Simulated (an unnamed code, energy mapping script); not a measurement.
# VSe2 in a distorted CdI2 structure: energy mapping under PBE+U (3.2 eV), part 2 of 2

Aim: the exchange couplings of VSe2 in a distorted CdI2 structure from the energies of a few collinear orders, and the ordering temperature that they give.

PBE with U = 3.2 eV on V d, ortho-atomic projectors; plane waves, U on orthogonalised atomic orbitals unless named otherwise, collinear spin, no spin–orbit coupling.

So far. Step 4 (Order 1: parallel, cell A of 6 atoms): The run ends ferromagnetic.

### Step 5. Run 2 (compensated +−; cell A, 6 atoms)

This order reverses 4 of the 4 neighbours at 3.40 Å and 0 of the 2 neighbours at 3.56 Å, counted for an average magnetic atom.

Contents of input.yaml:

```yaml
crystal:
  lattice:
    - [-1.781383727, 3.085389861, 0.0]
    - [-5.008043371, -2.891448851, 0.028482642]
    - [3.371215529, -0.110537345, 5.827864003]
  atoms:
    - { symbol: V, position: [0.5, 0.5, 0.0], spin: 2.0 }
    - { symbol: V, position: [0.0, 0.0, 0.0], spin: -2.0 }
    - { symbol: Se, position: [0.131341816, 0.463516237, 0.262683634] }
    - { symbol: Se, position: [0.631341817, 0.963516237, 0.262683634] }
    - { symbol: Se, position: [0.868658184, 0.536483763, 0.737316366] }
    - { symbol: Se, position: [0.368658184, 0.036483763, 0.737316366] }
magnetization:
  spin_polarized: true
kpoints:
  mp_grid: { grid: [8, 5, 8] }
hamiltonian:
  xc: pbe
  hubbard:
    sites:
      - { species: V, l: d, u_eff: 3.2 }
      - { site: 0, l: d, u_eff: 3.2, starting_ns: [{ spin: up, occupation_matrix: v1_major }, { spin: down, occupation_matrix: v1_minor }] }
      - { site: 1, l: d, u_eff: 3.2, starting_ns: [{ spin: up, occupation_matrix: v1_minor }, { spin: down, occupation_matrix: v1_major }] }
    projectors: ortho-atomic
    occupation_matrices:
      v1_major:
        matrix:
          - [0.313, -0.057, -0.033, 0.065, 0.113]
          - [-0.057, 0.649, 0.022, -0.031, -0.175]
          - [-0.033, 0.022, 0.623, -0.139, -0.031]
          - [0.065, -0.031, -0.139, 0.51, 0.156]
          - [0.113, -0.175, -0.031, 0.156, 0.69]
      v1_minor:
        matrix:
          - [0.102, 0.012, 0.007, -0.004, -0.006]
          - [0.012, 0.26, 0.013, 0.012, 0.119]
          - [0.007, 0.013, 0.246, 0.105, 0.012]
          - [-0.004, 0.012, 0.105, 0.165, -0.004]
          - [-0.006, 0.119, 0.012, -0.004, 0.16]
scf:
  occupations: { method: fermi_dirac, width: 0.05 }
output:
  eigenvalues: true
  write_density: true
  write_potential: true
  elf: true
  volumetric_format: npy
```

Started as:

```sh
dft run input.yaml --threads 4 --pin off --max-ram 8192MiB --backend cpu --events-out ev --progress --plain --runs-dir out
```

Numbers of over 12 decimals in the logs are rounded to 6 here.

The program printed:

```text
[...]
Crystal: 6 atoms, lattice volume = 120.359 Å³
Basis set: ecut = 420 eV, 2333 PW (Γ)
Bands: 57, of which v1, the nominal top of the filled ones, is band 45 counted from 1 (44 counted from 0)
Symmetry: 2 space group operations
k-points: 162 of 320
[...]
Starting moments: Σ|m| = 4 μB on 2 of 6 sites
[...]
SCF iter   1: F=—  HF=-27703.674160 eV  |F-HF|=—  |Δ(HF+E_count)|=         —  Δρ=7.39e-2 (↑7.39e-2 ↓7.39e-2)  dr2=5.64e1  dr2_m=5.03e-1  M=0.000 μB ∫|m|=5.129 μB  β_m=1.00  ethr=3.10e-3  ⟨swp⟩=5.9  Hψ=30439  notcnv=0  defer=38
[...]
SCF iter  22: F=-27699.138554 eV  HF=-27699.138554 eV  |F-HF|=5.20e-10  |Δ(HF+E_count)|=   1.25e-7  Δρ=1.18e-6 (↑1.18e-6 ↓1.18e-6)  dr2=2.61e-9  dr2_m=8.10e-10  M=0.000 μB ∫|m|=3.984 μB  ethr=1.11e-10  ⟨swp⟩=9.0  Hψ=25213  notcnv=0
SCF 1 converged in 22 iterations: F = -27699.138554 eV  dr2 = 2.61e-9
[...]
SCF converged after 22 iterations
Magnetization: 0.0000 μB (45.0000 up, 45.0000 down)
Absolute magnetization: 3.9782 μB (∫|ρ↑−ρ↓|, with the PAW one-centre terms)
[...]
Per-site moments (μB) at R_I (Å): [(1.572065, 1.018926), (-1.572065, 1.018926), (-0.035902, 1.018926), (0.035902, 1.018926), (-0.035902, 1.018926), (0.035902, 1.018926)]
Free energy (F): -27699.138554 eV
[...]
Internal energy: -27699.116410 eV  (E = F + TS)
E sigma→0 (E₀):  -27699.127482 eV
Entropy (-TS):   -0.022144 eV (-3.691 meV/atom)
Fermi energy:    10.394416 eV
[...]
--- Specified on-site occupations, and those of the state reported ---
  electrons in the specified blocks: 7.4360 specified, 7.4505 found
[...]
--- Band table (eV; the first three rows and the last of 324) ---
  k-point 0 ↑: bands = [... 41 lower, 9.5512, 9.5731, 11.0495, 11.1522, 11.3234, 11.5163, 12.3194, 12.8311, ... 8 higher]
  k-point 1 ↑: bands = [... 41 lower, 9.4556, 9.6092, 10.4946, 11.1007, 11.4713, 11.5097, 12.3745, 12.8830, ... 8 higher]
  k-point 2 ↑: bands = [... 41 lower, 9.2744, 9.5650, 9.6546, 10.9829, 11.3692, 11.5848, 12.4526, 12.9931, ... 8 higher]
  k-point 161 ↓: bands = [... 41 lower, 8.7480, 9.2343, 9.4725, 9.7772, 10.0654, 11.5667, 12.7321, 13.1577, ... 8 higher]
Occupation matrices written to <dir>
```

The job ended after 39 s (4 threads of Arm Neoverse V1, shared host; peak memory 1.7 GiB).

Spin moment in the sphere by atom:

| atom | spin moment in the sphere (μB) |
| --- | --- |
| V1 | 1.57 |
| V2 | -1.57 |
| Se3 | -0.04 |
| Se4 | 0.04 |
| Se5 | -0.04 |
| Se6 | 0.04 |

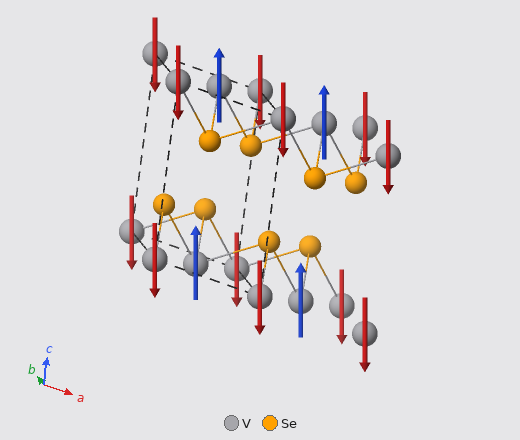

Spin moment in the sphere as arrows, the longest 1.57 μB. Up and down stand for the sign. Arrows give size and sign along the axis of quantisation, drawn up and down the page. The two directions have two colours. Bonds to atoms that aren't drawn are left out. 2×1×1 cells are drawn. Some periodic images of atoms are drawn too.

The run ends antiferromagnetic, 11.07 meV a magnetic atom above the parallel order of its cell (energies taken at zero occupation width, not the printed F).

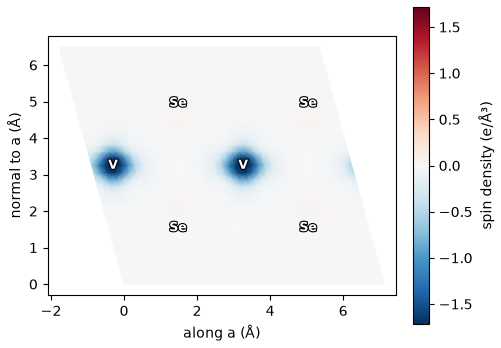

Spin density in the ac plane at fractional y = 0.000, with atoms of V and Se within 0.2 Å of it. The map starts off the cell's origin, so that atoms lie inside it.

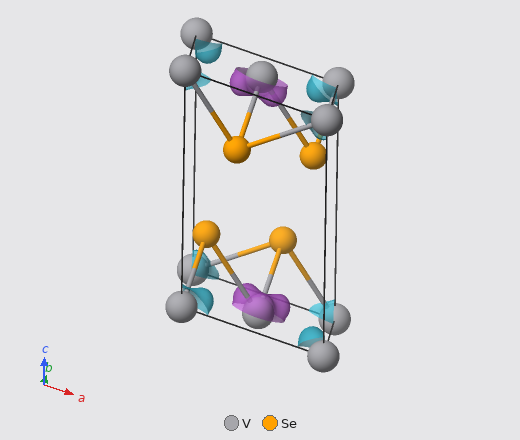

Surfaces of spin density = ±0.4 e/Å³, which hold about 50 % of the integral of its size. The two colours are the two signs. Bonds to atoms that aren't drawn are left out.

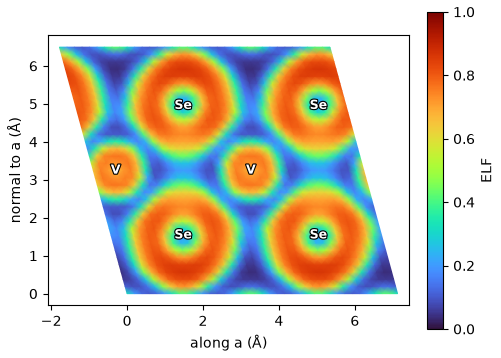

ELF in the ac plane at fractional y = 0.000, with atoms of V and Se within 0.2 Å of it. It is the smooth field of the valence electrons, not physical close to the nuclei. The map starts off the cell's origin, so that atoms lie inside it.

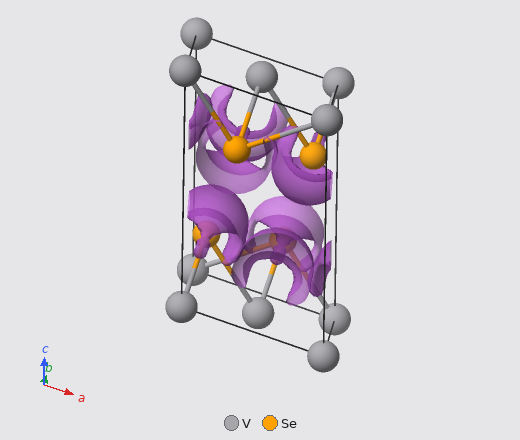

Surface of ELF = 0.79. Bonds to atoms that aren't drawn are left out.

### Step 6. Parallel start in cell B (6 atoms)

The parallel order again, as the reference for this cell.

This run holds the same structure in another cell (a 3.563 → 3.396 Å, b 5.783 → 5.842 Å, c 6.734 → 6.076 Å, α 114.9 → 90.3°, β 105.3 → 93.2°, γ 90.0 → 90.5°).

Contents of input.yaml:

```yaml
crystal:
  lattice:
    - [-3.394713549, 0.096970505, 0.014241321]
    - [0.02349802, 0.01356684, -5.842105324]
    - [0.168053905, -6.073809217, 0.014241321]
  atoms:
    - { symbol: V, position: [0.5, 0.0, 0.5], spin: 2.0 }
    - { symbol: V, position: [0.0, 0.0, 0.0], spin: 2.0 }
    - { symbol: Se, position: [0.498261629, 0.737316366, 0.16608721] }
    - { symbol: Se, position: [0.998261629, 0.737316366, 0.66608721] }
    - { symbol: Se, position: [0.001738371, 0.262683634, 0.33391279] }
    - { symbol: Se, position: [0.501738371, 0.262683634, 0.83391279] }
magnetization:
  spin_polarized: true
kpoints:
  mp_grid: { grid: [8, 5, 5] }
hamiltonian:
  xc: pbe
  hubbard:
    sites:
      - { species: V, l: d, u_eff: 3.2 }
      - { site: 0, l: d, u_eff: 3.2, starting_ns: [{ spin: up, occupation_matrix: v1_major }, { spin: down, occupation_matrix: v1_minor }] }
      - { site: 1, l: d, u_eff: 3.2, starting_ns: [{ spin: up, occupation_matrix: v1_major }, { spin: down, occupation_matrix: v1_minor }] }
    projectors: ortho-atomic
    occupation_matrices:
      v1_major:
        matrix:
          - [0.313, -0.057, -0.033, 0.065, 0.113]
          - [-0.057, 0.649, 0.022, -0.031, -0.175]
          - [-0.033, 0.022, 0.623, -0.139, -0.031]
          - [0.065, -0.031, -0.139, 0.51, 0.156]
          - [0.113, -0.175, -0.031, 0.156, 0.69]
      v1_minor:
        matrix:
          - [0.102, 0.012, 0.007, -0.004, -0.006]
          - [0.012, 0.26, 0.013, 0.012, 0.119]
          - [0.007, 0.013, 0.246, 0.105, 0.012]
          - [-0.004, 0.012, 0.105, 0.165, -0.004]
          - [-0.006, 0.119, 0.012, -0.004, 0.16]
scf:
  occupations: { method: fermi_dirac, width: 0.05 }
output:
  eigenvalues: true
```

The program printed:

```text
[...]
Crystal: 6 atoms, lattice volume = 120.359 Å³
Basis set: ecut = 420 eV, 2357 PW (Γ)
Bands: 57, of which v1, the nominal top of the filled ones, is band 45 counted from 1 (44 counted from 0)
Symmetry: 4 space group operations
[...]
k-points: 101 of 200
[...]
Starting moments: Σ|m| = 4 μB on 2 of 6 sites
[...]
k-point 1 ↑: bands = [... 41 lower, 8.9880, 9.0852, 9.6822, 10.1049, 10.4702, 11.0240, 11.0953, 11.4700, ... 8 higher]
  k-point 2 ↑: bands = [... 41 lower, 8.5483, 9.2025, 9.8032, 9.8837, 10.4427, 10.6212, 10.9941, 11.3321, ... 8 higher]
  k-point 100 ↓: bands = [... 41 lower, 8.8555, 9.1819, 9.2867, 12.2457, 12.6799, 13.3741, 13.3994, 13.4782, ... 8 higher]
Occupation matrices written to <dir>
[key lines of the parts left out:]
SCF converged after 18 iterations
Magnetization: 2.4765 μB (46.2382 up, 43.7618 down)
Free energy (F): -27699.164695 eV
Fermi energy:    10.524288 eV
```

Wall time 42 s (4 threads); peak memory 1.3 GiB.

The run ends ferromagnetic. For each magnetic atom its energy differs from the parallel run of the first cell by -3.33 meV, an error that one common reference would have brought in.

### Step 7. Compensated +− start in cell B (6 atoms)

This order reverses 2 of the 4 neighbours at 3.40 Å and 2 of the 2 neighbours at 3.56 Å, counted for an average magnetic atom.

input.yaml: that of step 6 with these lines changed.

```diff
@@ -7,3 +7,3 @@
     - { symbol: V, position: [0.5, 0.0, 0.5], spin: 2.0 }
-    - { symbol: V, position: [0.0, 0.0, 0.0], spin: 2.0 }
+    - { symbol: V, position: [0.0, 0.0, 0.0], spin: -2.0 }
     - { symbol: Se, position: [0.498261629, 0.737316366, 0.16608721] }
@@ -22,3 +22,3 @@
       - { site: 0, l: d, u_eff: 3.2, starting_ns: [{ spin: up, occupation_matrix: v1_major }, { spin: down, occupation_matrix: v1_minor }] }
-      - { site: 1, l: d, u_eff: 3.2, starting_ns: [{ spin: up, occupation_matrix: v1_major }, { spin: down, occupation_matrix: v1_minor }] }
+      - { site: 1, l: d, u_eff: 3.2, starting_ns: [{ spin: up, occupation_matrix: v1_minor }, { spin: down, occupation_matrix: v1_major }] }
     projectors: ortho-atomic
```

The program printed:

```text
[...]
Crystal: 6 atoms, lattice volume = 120.359 Å³
Basis set: ecut = 420 eV, 2357 PW (Γ)
Bands: 57, of which v1, the nominal top of the filled ones, is band 45 counted from 1 (44 counted from 0)
Symmetry: 2 space group operations
[...]
k-points: 101 of 200
[...]
Starting moments: Σ|m| = 4 μB on 2 of 6 sites
[...]
k-point 1 ↑: bands = [... 41 lower, 9.2492, 9.8700, 10.4777, 10.9226, 11.1375, 11.2736, 12.1135, 13.2412, ... 8 higher]
  k-point 2 ↑: bands = [... 41 lower, 9.3249, 9.9430, 10.1731, 10.3915, 10.9101, 11.1799, 12.0946, 13.4654, ... 8 higher]
  k-point 100 ↓: bands = [... 41 lower, 8.6806, 9.0408, 9.2212, 9.4515, 10.1445, 11.9988, 12.9335, 12.9916, ... 8 higher]
Occupation matrices written to <dir>
[key lines of the parts left out:]
SCF converged after 25 iterations
Magnetization: -0.0000 μB (45.0000 up, 45.0000 down)
Free energy (F): -27699.156587 eV
Fermi energy:    10.314062 eV
```

Run time: 64 s. Hardware: 4 threads; peak memory 1.3 GiB.

The run ends antiferromagnetic, 6.11 meV a magnetic atom above the parallel order of its cell (energies taken at zero occupation width, not the printed F).

### Step 8. Mapping onto a Heisenberg model

Each energy difference is a sum of couplings weighted by the pairs that the order reverses. A few near shells are fitted to the differences by least squares. Energies are those extrapolated to zero occupation width, not the free energies F.

The orders that converged (zero: parallel moments in the same cell):

| order | atoms | energy (meV a magnetic atom) | moments (μB) | moments kept as typed | opposed neighbours at 3.40, 3.56 Å |
| --- | --- | --- | --- | --- | --- |
| parallel in cell A | 6 | 0.00 | 1.54 | yes | 0, 0 |
| compensated +− in cell A | 6 | 11.07 | 1.57 | yes | 4, 0 |
| parallel in cell B | 6 | 0.00 | 1.54 | yes | 0, 0 |
| compensated +− in cell B | 6 | 6.11 | 1.59 | yes | 2, 2 |

Fitted to E = −Σ J e·e over ordered pairs of unit vectors (J > 0 favours parallel moments):

| pair | distance (Å) | neighbours | J (meV) |
| --- | --- | --- | --- |
| V–V | 3.40 | 4 | 1.38 |
| V–V | 3.56 | 2 | 0.144 |

Limits of this fit: near shells that these orders cannot separate enter the values; the parallel runs differ by 3.3 meV between cells, so mesh or basis is not converged.

### Step 9. Results

```json
{"lowest order tried": "parallel", "largest fitted value (a combination of shells), V–V at 3.40 Å": "1.38 meV"}
```

In words: Of the orders tried, VSe2 in a distorted CdI2 structure prefers parallel moments under PBE+U (3.2 eV). How the layers stack magnetically is not fixed by these couplings. The largest fitted coupling is the V–V pair at 3.40 Å, ferromagnetic at 1.4 meV, across a ligand at about 85°. The orders also reverse pairs at 5.78, 5.84 and 6.08 Å, which are not fitted, so the fitted values hold their part too. 2 energy differences fix 2 couplings with none to spare, so the fit tests nothing. In the fitted orders moments change by up to 3.5 % against the parallel run of the same cell, so their size stays put. Every order is gapless on its mesh at this level. In a metal exchange reaches farther, and a short model of fixed moments is less apt; where the compound is in fact an insulator, these couplings come from a wrongly metallic state. With a near shell that the orders cannot separate, no temperature is given. The fit is in doubt: the parallel runs differ by 3.3 meV between cells, so mesh or basis is not converged. The couplings are then rough, the small ones most of all. The program narrowed the symmetry for the carried occupation matrices. Where that marks an ordered orbital filling, bonds of one length need not share one coupling; each fitted J is a mean over the bonds that the orders reverse. The cell was built from a prototype and relaxed; a distortion that needs a larger cell, or another structure that the compound may prefer, is not captured.

[Logs and program files are shortened in this print: banners, set-up blocks, solver, clock and traceback lines can be left out without a mark of their own.]

[Logs are printed without paths, hosts, clocks, repeated set-up lines and the standing remarks that a program may print on its own settings, such as how far it seeks lower states.]

[Hosts, paths, dates, database ids (printed as entryN), source tags and the programs' standing remarks are cut or masked in the printed files.]

[Where a cell is said to come from a database of computed structures, the database is the Materials Project.]
